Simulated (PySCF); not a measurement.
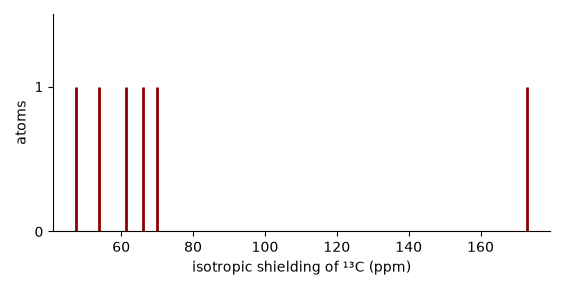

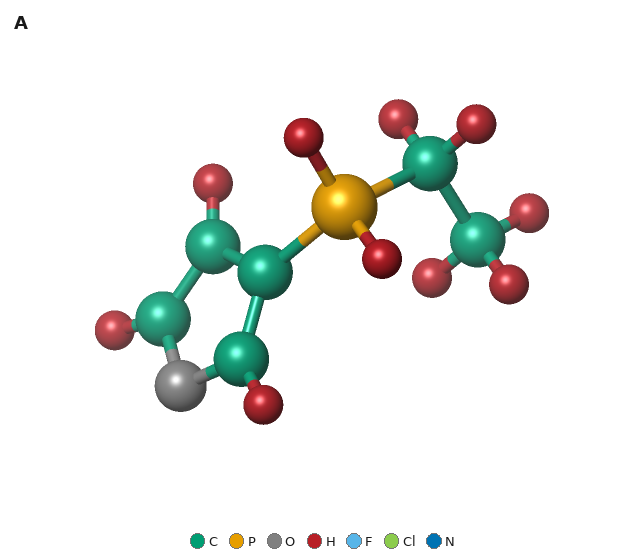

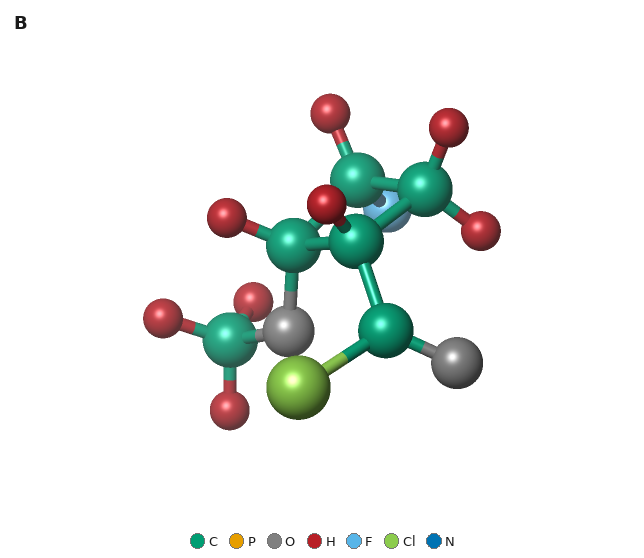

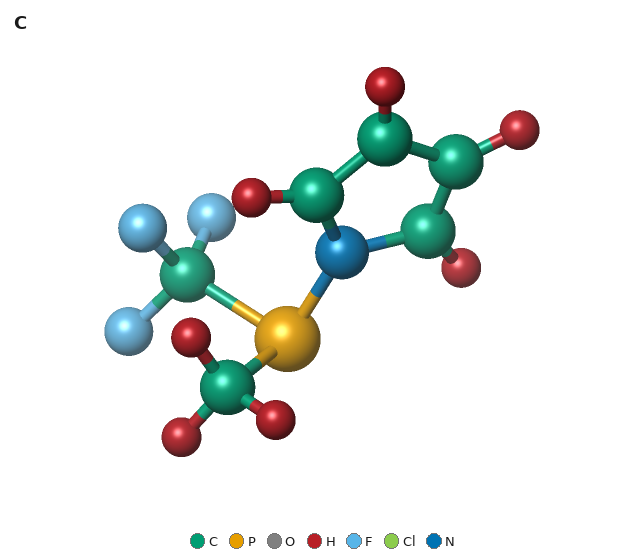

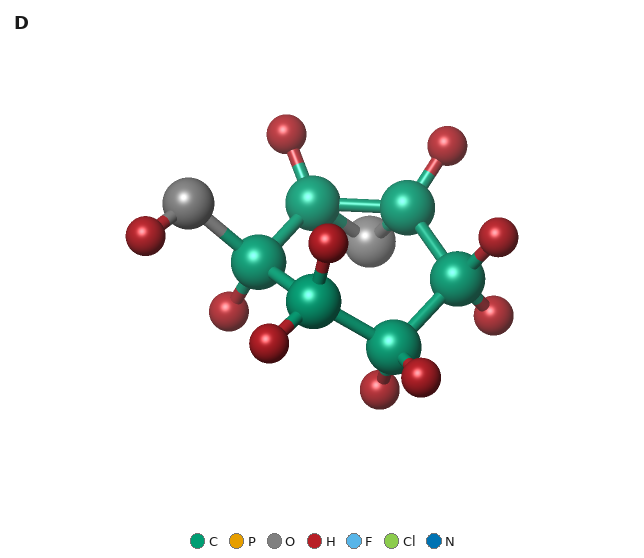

The sticks are computed shieldings of one of the molecules, for one fixed geometry (GFN2-xTB) with near-equal lines merged to their mean. Low shielding means a high chemical shift. Method: GIAO PBE0/pcSseg-1 NMR shielding, non-relativistic, gas phase (PySCF 2.14.0).

Question: Match the spectrum to a structure.

Answer: C, `CP(n1cccc1)C(F)(F)F`. Its 6 C atoms give lines at 47.3, 53.8, 61.3, 66.1, 69.9, 173.0 ppm.

The geometry is semi-empirical. Around P such bond lengths and angles can be off by a tenth of an ångström or more and by several degrees, and values that hang on the shape move with them.

Timing: 4 timed runs behind this (PBE0/pcSseg-1 NMR shielding; inputs of 18 atoms) took 84 s to 3.1 min of wall time each, on one thread (processor not recorded).
